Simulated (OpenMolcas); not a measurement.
**A workflow on HBS (hydrogen boron sulfide)**

We compute the energy (singlet HBS, HF/ANO-S-MB), then the energy (singlet HBS, CASSCF(10,9)/ANO-S-VDZP), then the energy (singlet HBS, CASPT2(10,9)/ANO-S-VDZP), then a single-point energy (triplet HBS, CASPT2(10,9)/ANO-S-VDZP) of BHS. 

Program for the calculation: OpenMolcas 26.06.

## (1) The system as given

HBS has 3 atoms, charge 0, and is taken as a singlet. SMILES: `B=S`. The coordinates come from a GFN2-xTB relaxation.

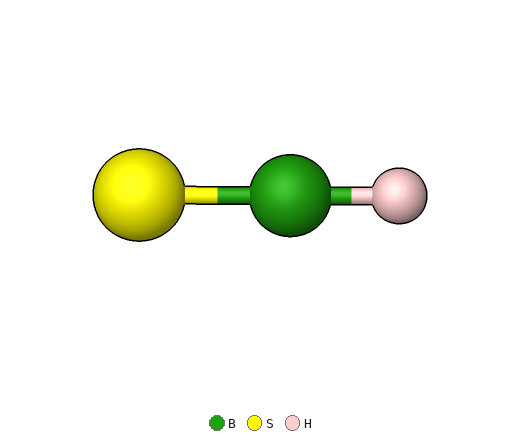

The structure, seen from a chosen angle (boron green, sulfur yellow, hydrogen pink).

## (2) A single-point energy at HF/ANO-S-MB (run 1)

Input file coord.xyz:

```xyz
3

B     -0.041030    -0.016100     0.142540
S      0.395320     0.146510    -1.379660
H     -0.354300    -0.130410     1.237110
```

Input file step1.input:

```
* BHS Hartree-Fock

&GATEWAY
  Coord = coord.xyz
  Basis = ANO-S-MB
  Group = NoSym

&SEWARD

&SCF
  PrOrbitals = 0
```

Command:

```sh
$ export MOLCAS_MEM=1860
$ pymolcas step1.input > step1.log
```

Standard output:

```text
--- Start Module: gateway ---
[...]
--- Stop Module: gateway /rc=_RC_ALL_IS_WELL_ ---
--- Start Module: seward ---
[...]
      Basis functions           15
--- Stop Module: seward /rc=_RC_ALL_IS_WELL_ ---
--- Start Module: scf ---
[...]
       Convergence after   8 Iterations
[...]
::    Total SCF energy                               -422.6364013468
[...]
      Total spin, S                                     0.0000000000
[...]
      Total electronic charge=   22.000000
      Total            charge=   -0.000000
[...]
      Dipole Moment (debye):
      Origin of the operator (angstrom)=    0.2689    0.0995   -0.9387
                   X= -2.6975E-01               Y= -1.0137E-01               Z=  9.4043E-01           Total=  9.8359E-01
      Quadrupole Moment (debye*angstrom):
[...]
--- Stop Module: scf /rc=_RC_ALL_IS_WELL_ ---
[...]
```

Wall time 1.7 s (1 thread of Arm Neoverse V1, shared host); peak memory 0.37 GiB.

## (3) A single-point energy at CASSCF(10,9)/ANO-S-VDZP (RICD fitting) (run 2)

coord.xyz is that of step 2.

Input file step2.inp:

```
&GATEWAY
 Coord
 coord.xyz
 Basis
 ANO-S-MB
 Group
 NoSym

&SEWARD

&RASSCF
 FileOrb
 $CurrDir/step1.ScfOrb
 Spin
 1
 Nactel
 10 0 0
 Inactive
 6
 Ras2
 9
 OrbListing
 Nothing
>>> COPY $Project.RunFile RUNFIL1
>>> COPY $Project.RasOrb INPORB

&GATEWAY
 Coord
 coord.xyz
 Basis
 ANO-S-VDZP
 Group
 NoSym
 RICD

&SEWARD
>>> COPY $Project.RunFile RUNFIL2

&EXPBAS

&RASSCF
 FileOrb
 $Project.ExpOrb
 Spin
 1
 Nactel
 10 0 0
 Inactive
 6
 Ras2
 9
 OrbListing
 Nothing
```

Command:

```sh
$ export MOLCAS_MEM=1860
$ pymolcas step2.inp > step2.log
```

Standard output:

```text
--- Start Module: gateway ---
[...]
      Basis functions           15
[...]
      Number of active orbitals                  9
[...]
      Spin quantum number                      0.0
[...]
      Active orbitals                            9
[...]
      Number of CSFs                          5292
[...]
      Number of root(s) required                 1
[...]
      Convergence after  5 iterations
[...]
      printout of CI-coefficients larger than  0.05 for root  1
      energy=    -422.716105
      conf/sym  111111111     Coeff  Weight
             1  222220000  -0.96057 0.92269
             3  222202000   0.11279 0.01272
            19  222udud00  -0.10335 0.01068
            20  222uudd00  -0.08662 0.00750
           105  2u22du0d0  -0.06045 0.00365
           179  222020200   0.11279 0.01272
[...]
      Natural orbitals and occupation numbers for root  1
      sym 1:   1.996633   1.977383   1.980150   1.942497   1.942497   0.061597   0.061597   0.028656   0.008989
      ************************************************************************************************************************
      *                                                    Final results                                                     *
[...]
::    RASSCF root number  1 Total energy:   -422.71610535
[...]
      Basis functions           37
[...]
      Convergence after 14 iterations
[...]
      Natural orbitals and occupation numbers for root  1
      sym 1:   1.995564   1.967667   1.982983   1.954075   1.954075   0.051579   0.051579   0.027785   0.014692
      ************************************************************************************************************************
      *                                                    Final results                                                     *
[...]
::    RASSCF root number  1 Total energy:   -422.90953237
[...]
```

Wall time 5.7 s (1 thread of Arm Neoverse V1, shared host); peak memory 0.37 GiB.

Run 3 isn't shown in full; the table further down has it.

## (4) The triplet: the energy at CASPT2(10,9)/ANO-S-VDZP (RICD fitting, ipea shift 0.25 Eh, pt2 variant SS) (run 4)

Input file step4.inp:

```
&GATEWAY
  Coord
  3
  angstrom
  B       -0.041030      -0.016100       0.142540
  S        0.395320       0.146510      -1.379660
  H       -0.354300      -0.130410       1.237110
  Basis=ANO-S-VDZP
  Group=NoSym
  RICD

&SEWARD

&RASSCF
  FileOrb=$CurrDir/step2.RasOrb
  Spin=3
  Nactel=10 0 0
  Inactive=6
  Ras2=9
  OrbListing=Nothing

&CASPT2
  Imaginary=0.2
```

Command:

```sh
$ export MOLCAS_MEM=1860
$ pymolcas step4.inp > step4.log
```

Standard output:

```text
--- Start Module: gateway ---
[...]
--- Stop Module: gateway /rc=_RC_ALL_IS_WELL_ ---
[...]
      Basis functions           37
[...]
      Number of active orbitals                  9
[...]
      Spin quantum number                      1.0
[...]
      Active orbitals                            9
[...]
      Number of CSFs                          7560
[...]
      Number of root(s) required                 1
[...]
      Convergence after 15 iterations
[...]
      printout of CI-coefficients larger than  0.05 for root  1
      energy=    -422.729291
      conf/sym  111111111     Coeff  Weight
             1  2222uu000   0.68932 0.47516
             6  222u20u00  -0.68931 0.47515
            15  2u22200u0  -0.06200 0.00384
           271  222u02u00   0.06909 0.00477
           368  2220uu200  -0.06909 0.00477
      Natural orbitals and occupation numbers for root  1
      sym 1:   1.993410   1.972007   1.978734   1.486838   1.486826   0.515445   0.515433   0.034161   0.017147
      ************************************************************************************************************************
      *                                                    Final results                                                     *
[...]
::    RASSCF root number  1 Total energy:   -422.72929060
[...]
      Total electronic charge=   22.000000
      Total            charge=   -0.000000
[...]
      Dipole Moment (debye):
      Origin of the operator (angstrom)=    0.2689    0.0995   -0.9387
                   X=  1.8119E-01               Y=  6.8795E-02               Z= -6.3118E-01           Total=  6.6027E-01
      Quadrupole Moment (debye*angstrom):
[...]
      E2 (Variational):          -0.1321412636
      Total energy:            -422.8614318676
[...]
      Reference weight:           0.93945
[...]
::    CASPT2 Root  1     Total energy:   -422.86143187
[...]
```

Wall time 5.4 s (1 thread of Arm Neoverse V1, shared host); peak memory 0.082 GiB.

## (5) Overview of the runs

```csv
run,level,integral approximation,active rule,partner,energy (Eh),dipole moment (D) of the reference,wall time
1,HF/ANO-S-MB,none,–,base,-422.636401,0.98,1.7 s
2,"CASSCF(10,9)/ANO-S-VDZP (RICD fitting)",RICD,full valence,base,-422.909532,1.16,5.7 s
3,"CASPT2(10,9)/ANO-S-VDZP (RICD fitting, ipea shift 0.25 Eh, pt2 variant SS)",RICD,full valence,base,-423.032091,1.16,4.5 s
4,"CASPT2(10,9)/ANO-S-VDZP (RICD fitting, ipea shift 0.25 Eh, pt2 variant SS)",RICD,full valence,triplet,-422.861432,0.66,5.4 s
```

## (6) Results

```
                                        quantity          value
                           triplet: total energy  -422.86143 Eh
         triplet: dipole moment (CASSCF density)         0.66 D
vertical energy of the triplet above the singlet       4.644 eV
```

In words: At this shape the triplet lies 4.64 eV (107 kcal/mol) above the singlet. In run 1 the basis is minimal, so the values are rough. All runs together took 17 s, the longest 5.7 s.
